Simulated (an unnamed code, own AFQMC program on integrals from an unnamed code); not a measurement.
# TiSi (singlet): AFQMC on the coupled-cluster ladder, def2-SVP, part 3 of 3

unnamed code, Gaussian basis, and an in-house AFQMC program on its integrals; all values are calculated; def2-SVP, frozen cores. Earlier steps stand in the parts before.

### Step 18. Phaseless AFQMC, single-determinant trial on UHF

It reads the integrals that the CCSD(T) run on this determinant wrote.

Launch:

```console
$ afqmc ham --method phaseless --trial hf --walkers 160 --populations 1 --least-time 40 --time-step 0.005 --steps-per-block 20 --equilibration-blocks 160 --max-blocks 600 --target-error 0.00102 --factor-cut 1e-05 --start spin_pure --seed 6307 --taylor-order 6
```

Log:

```text
orbitals 35  electrons 4 4  factors 295 of 516
reference energy -1137.03308711 Eh
CCSD correlation -0.13182807 Eh in 24 cycles, weight of the determinant in the CISD state 0.6686
energy of the start -1137.055049 Eh
 block  time / (1/Eh)  mean weight  energy / Eh
     1     0.100  0.9999  -1137.073380
     2     0.200  1.0007  -1137.087358
     3     0.300  1.0013  -1137.102210
     4     0.400  1.0002  -1137.114975
     5     0.500  1.0005  -1137.123258
     6     0.600  1.0002  -1137.134055
     7     0.700  1.0006  -1137.143733
     8     0.800  1.0010  -1137.155774
     9     0.900  1.0006  -1137.163722
    10     1.000  1.0002  -1137.161653
    19     1.900  1.0007  -1137.194612
    37     3.700  0.9996  -1137.201116
    55     5.500  0.9998  -1137.192062
    73     7.300  1.0004  -1137.213672
    91     9.100  0.9991  -1137.188396
   109    10.900  0.9997  -1137.212223
   127    12.700  1.0003  -1137.184388
   145    14.500  1.0007  -1137.193676
   163    16.300  1.0003  -1137.195008
   181    18.100  1.0011  -1137.184330
   199    19.900  1.0010  -1137.197375
   217    21.700  0.9999  -1137.190197
   235    23.500  1.0011  -1137.166670
   253    25.300  0.9996  -1137.183470
   271    27.100  1.0003  -1137.192181
   289    28.900  0.9995  -1137.186525
   307    30.700  1.0006  -1137.218557
   325    32.500  0.9999  -1137.194466
   343    34.300  1.0002  -1137.207125
   361    36.100  1.0007  -1137.209112
   379    37.900  0.9982  -1137.163325
   397    39.700  0.9992  -1137.196983
   415    41.500  1.0001  -1137.182686
   433    43.300  1.0002  -1137.194136
   451    45.100  0.9972  -1137.187795
   469    46.900  1.0017  -1137.180154
   487    48.700  0.9990  -1137.177057
   505    50.500  0.9996  -1137.170490
   523    52.300  0.9981  -1137.186301
   541    54.100  1.0006  -1137.197941
   559    55.900  1.0003  -1137.192885
   577    57.700  1.0003  -1137.184084
   595    59.500  1.0014  -1137.192430
   613    61.300  1.0006  -1137.174690
   631    63.100  1.0013  -1137.172028
   649    64.900  1.0000  -1137.194718
   667    66.700  1.0005  -1137.190551
   685    68.500  1.0001  -1137.180050
   703    70.300  1.0007  -1137.202825
   721    72.100  1.0013  -1137.193893
   739    73.900  0.9983  -1137.187140
blocks merged  error / Eh  count
     1  0.000421  590
     2  0.000549  295
     4  0.000696  147
     8  0.000846  73
    16  0.000937  36
    32  0.001016  18
    64  0.001172  9
energy -1137.187951 +/- 0.001016 Eh
```

Energy -30944.4606 ± 0.0276 eV. Caveats: constraint bias not in the error; large difference.

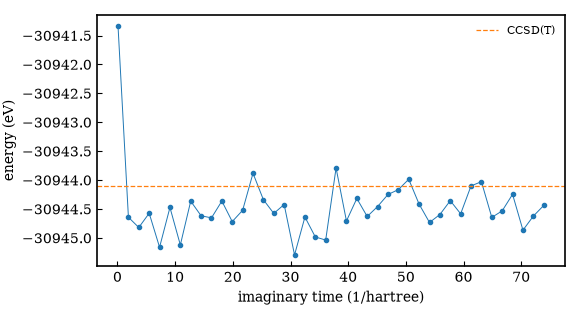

Block energies along the walk.

### Step 19. Free-projection AFQMC, CISD trial on UHF

It reads the integrals that the CCSD(T) run on this determinant wrote.

Launch:

```console
$ afqmc ham --method free --trial cisd --walkers 80 --time-step 0.03 --max-blocks 80 --target-error 0.00034 --factor-cut 1e-05 --seed 2483 --times 0,0.3,0.6,1.2,1.8,2.4,3.6,4.8,6 --taylor-order 8
```

Log:

```text
orbitals 35  electrons 4 4  factors 295 of 516
reference energy -1137.03308711 Eh
CCSD correlation -0.13182807 Eh in 24 cycles, weight of the determinant in the CISD state 0.6686
repeat  energy at the last time / Eh  error
    10  -1137.180967  0.003944
    20  -1137.181864  0.002138
    30  -1137.181889  0.001647
    40  -1137.181050  0.001384
    50  -1137.180214  0.001201
    60  -1137.179983  0.001186
    70  -1137.179728  0.001107
    80  -1137.179899  0.001017
time / (1/Eh)  energy / Eh  error  mean overlap
  0.00  -1137.164928  0.000352  1.4942
  0.30  -1137.169686  0.000340  1.4911
  0.60  -1137.172056  0.000372  1.4937
  1.20  -1137.175612  0.000439  1.4888
  1.80  -1137.177365  0.000448  1.4921
  2.40  -1137.176848  0.000579  1.5289
  3.60  -1137.177705  0.000646  1.5576
  4.80  -1137.178777  0.000866  1.5949
  6.00  -1137.179899  0.001017  1.6271
energy -1137.179899 +/- 0.001017 Eh
```

Energy -30944.2415 ± 0.0277 eV. Caveats: remainder of the start not in the error; start is not spin pure; error above the target; large difference.

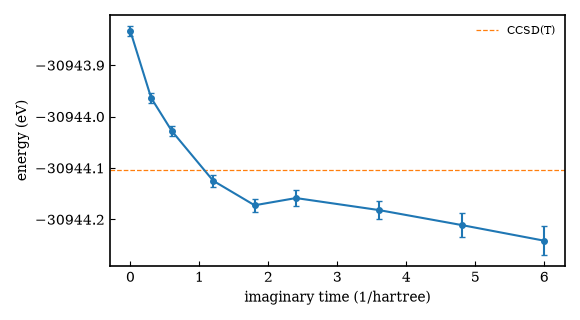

Energy against projection time, with error bars.

### Step 20. Free-projection AFQMC, single-determinant trial on UHF (settings varied)

It reads the integrals that the CCSD(T) run on this determinant wrote.

Launch:

```console
$ afqmc ham --method free --trial hf --walkers 20 --time-step 0.01 --max-blocks 30 --target-error 0.00068 --factor-cut 1e-05 --seed 3214 --times 0.0,0.5,1.0,2.0,3.0,4.0 --taylor-order 8
```

Log:

```text
orbitals 35  electrons 4 4  factors 295 of 516
reference energy -1137.03308711 Eh
CCSD correlation -0.13182807 Eh in 24 cycles, weight of the determinant in the CISD state 0.6686
Error: the cluster equations did not converge
```

Hardware: 1 thread of Arm Neoverse V2, shared host.

No energy. The run doesn't count as converged. Caveats: large difference.

### Step 21. Phaseless AFQMC, CISD trial on UHF (settings varied)

It reads the integrals that the CCSD(T) run on this determinant wrote.

Launch:

```console
$ afqmc ham --method phaseless --trial cisd --walkers 160 --populations 1 --least-time 40 --time-step 0.02 --steps-per-block 10 --equilibration-blocks 50 --max-blocks 300 --target-error 0.00068 --factor-cut 0.0001 --start spin_pure --seed 4205 --taylor-order 6
```

Log:

```text
orbitals 35  electrons 4 4  factors 250 of 516
reference energy -1137.03308711 Eh
CCSD correlation -0.13182710 Eh in 24 cycles, weight of the determinant in the CISD state 0.6686
energy of the start -1137.106203 Eh
 block  time / (1/Eh)  mean weight  energy / Eh
     1     0.200  1.0017  -1137.124234
     2     0.400  1.0033  -1137.135276
     3     0.600  1.0034  -1137.146709
     4     0.800  1.0024  -1137.156275
     5     1.000  1.0040  -1137.164110
     6     1.200  1.0033  -1137.172351
     7     1.400  1.0039  -1137.175387
     8     1.600  1.0046  -1137.178729
     9     1.800  1.0007  -1137.180688
    10     2.000  1.0036  -1137.183992
    13     2.600  1.0005  -1137.189247
    19     3.800  1.0015  -1137.188400
    25     5.000  1.0019  -1137.190931
    31     6.200  0.9997  -1137.188947
    37     7.400  0.9987  -1137.179840
    43     8.600  1.0000  -1137.179891
    49     9.800  0.9980  -1137.187504
    55    11.000  0.9967  -1137.188210
    61    12.200  0.9985  -1137.183207
    67    13.400  1.0026  -1137.180763
    73    14.600  0.9958  -1137.183407
    79    15.800  0.9998  -1137.184764
    85    17.000  0.9993  -1137.191830
    91    18.200  1.0001  -1137.182001
    97    19.400  0.9989  -1137.189243
   103    20.600  1.0006  -1137.178432
   109    21.800  1.0029  -1137.179333
   115    23.000  1.0026  -1137.187834
   121    24.200  0.9960  -1137.197856
   127    25.400  0.9976  -1137.196691
   133    26.600  1.0013  -1137.188861
   139    27.800  1.0038  -1137.190373
   145    29.000  1.0076  -1137.188514
   151    30.200  1.0014  -1137.199715
   157    31.400  1.0027  -1137.181986
   163    32.600  1.0021  -1137.191304
   169    33.800  1.0002  -1137.189951
   175    35.000  0.9973  -1137.181305
   181    36.200  0.9958  -1137.190400
   187    37.400  0.9930  -1137.191347
   193    38.600  1.0043  -1137.186797
   199    39.800  0.9936  -1137.200598
   205    41.000  0.9989  -1137.186102
   211    42.200  1.0010  -1137.180703
   217    43.400  1.0029  -1137.185800
   223    44.600  1.0075  -1137.192487
   229    45.800  0.9992  -1137.180977
   235    47.000  0.9999  -1137.190196
   241    48.200  1.0019  -1137.182606
   247    49.400  0.9996  -1137.188117
   253    50.600  0.9938  -1137.180444
   259    51.800  0.9997  -1137.187210
   265    53.000  1.0027  -1137.181970
blocks merged  error / Eh  count
     1  0.000395  220
     2  0.000512  110
     4  0.000640  55
     8  0.000667  27
    16  0.000753  13
energy -1137.187325 +/- 0.000667 Eh
```

Energy -30944.4435 ± 0.0181 eV. Caveats: constraint bias not in the error; large difference.

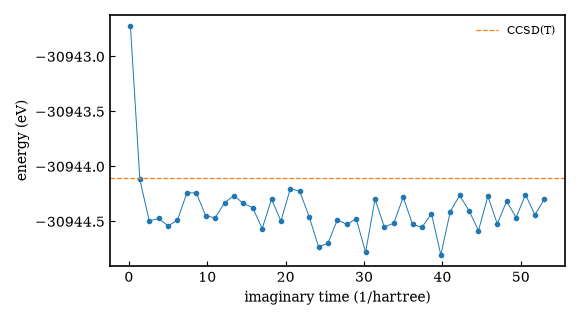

Block energies along the walk.

### Step 22. AFQMC on the ladder

On the RHF determinant, counted from CCSDT(Q) (a yardstick, not exact):

```
                                                             level  energy (eV)  from CCSDT(Q) (meV)  statistical error (meV)
                                                                HF  -30936.8180              +7718.7                                  
                                                               MP2  -30943.7870               +749.6                                  
                                                              CCSD  -30943.5735               +963.2                                  
                                                           CCSD(T)  -30944.2620               +274.6                                  
                                                          CCSDT(Q)  -30944.5366                  0.0                                  
Phaseless AFQMC, single-determinant trial, step 0.005, 160 walkers  -30943.6410               +895.7                     83.1
               Phaseless AFQMC, CISD trial, step 0.02, 160 walkers  -30944.1230               +413.7                     31.6
```

On the UHF determinant, counted from CCSDT(Q) (a yardstick, not exact):

```
                                                             level  energy (eV)  from CCSDT(Q) (meV)  statistical error (meV)
                                                                HF  -30940.2465              +4167.5                                  
                                                               MP2  -30942.6299              +1784.1                                  
                                                              CCSD  -30943.8337               +580.3                                  
                                                           CCSD(T)  -30944.1042               +309.8                                  
                                                          CCSDT(Q)  -30944.4140                  0.0                                  
Phaseless AFQMC, single-determinant trial, step 0.005, 160 walkers  -30944.4606                -46.5                     27.6
          Free-projection AFQMC, CISD trial, step 0.03, 80 walkers  -30944.2415               +172.6                     27.7
               Phaseless AFQMC, CISD trial, step 0.02, 160 walkers  -30944.4435                -29.5                     18.1
```

The functionals' totals stand on their own zeros and serve differences with other points: PBE -30972.414 eV; r2SCAN -30980.683 eV; PBE0 -30973.332 eV; B3LYP -30983.050 eV; wB97M-V -30979.807 eV; B2PLYP -30971.425 eV.

### Step 23. What came out

This closing draws on all 3 parts.

| quantity | value |
| --- | --- |
| CCSD(T) on RHF from CCSDT(Q) | +274.6 meV |
| Phaseless AFQMC, single-determinant trial on RHF from CCSDT(Q) | +895.7 ± 83.1 meV |
| CCSD(T) on UHF from CCSDT(Q) | +309.8 meV |
| Phaseless AFQMC, single-determinant trial on UHF from CCSDT(Q) | -46.5 ± 27.6 meV |
| Free-projection AFQMC, CISD trial on UHF from CCSDT(Q) | +172.6 ± 27.7 meV |

**Reading.** Free projection has no constraint; at the last time it gives +172.6 ± 27.7 meV, and from a start that isn't spin pure other spins can mix in. Error bars are statistical and leave out the constraint, the time step and what remains of the start.
